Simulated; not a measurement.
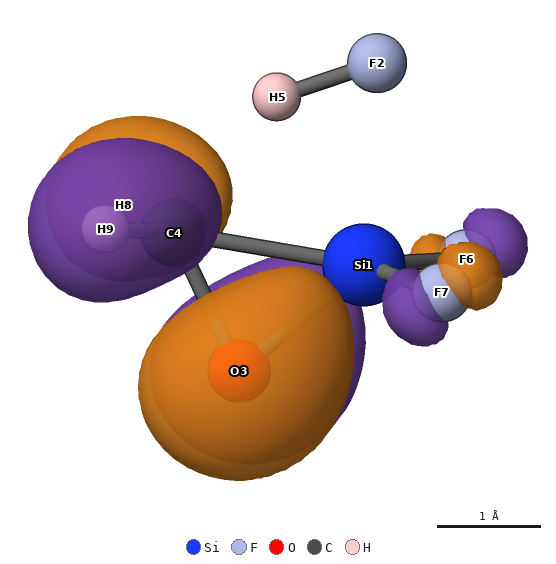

The picture shows: CH2F2OSi···HF. The HOMO−1 at ±0.1 Å⁻³ᐟ² (orange and purple are the two phases), seen at a tilt.

A transition-state structure; geometry: PBE0-D4/def2-TZVP.

Method: RKS PBE0-D4/def2-TZVPP.

Input

```
crystal:
  periodic: [false, false, false]
  atoms:
    - {symbol: Si, position_ang: [-0.803985, -0.300828, -0.127882]}
    - {symbol: F, position_ang: [-0.534710, 0.505674, 1.680160]}
    - {symbol: O, position_ang: [0.137906, -0.525807, -1.423853]}
    - {symbol: C, position_ang: [1.005774, 0.149396, -0.407846]}
    - {symbol: H, position_ang: [0.326251, 0.535775, 1.086723]}
    - {symbol: F, position_ang: [-1.302772, -1.645461, 0.503974]}
    - {symbol: F, position_ang: [-2.016581, 0.650017, -0.413530]}
    - {symbol: H, position_ang: [1.843708, -0.488473, -0.127766]}
    - {symbol: H, position_ang: [1.344508, 1.119707, -0.770081]}
basis:
  gaussian: {orbitals: def2-TZVPP}
hamiltonian: {xc: pbe0, dispersion: d4}
output: {orbitals: {seedname: orbitals}}
```

Command:

```sh
dft run in.yaml --threads 8 --pin off --events-out ev --progress --plain --max-ram 19148MiB
```

**Where does this orbital lie, and at what energy?**

It lies mainly on O3 (about 65 %), C4 (about 15 %), H8 (about 5 %) and H9 (about 5 %). Its energy is −9.15 eV.

Run time: the PBE0-D4/def2-TZVPP run behind this (9 atoms in its input) took 1.9 s of wall time on 8 threads of virtual AMD Turin. The host was shared, so the time is rough. The program was a development build.
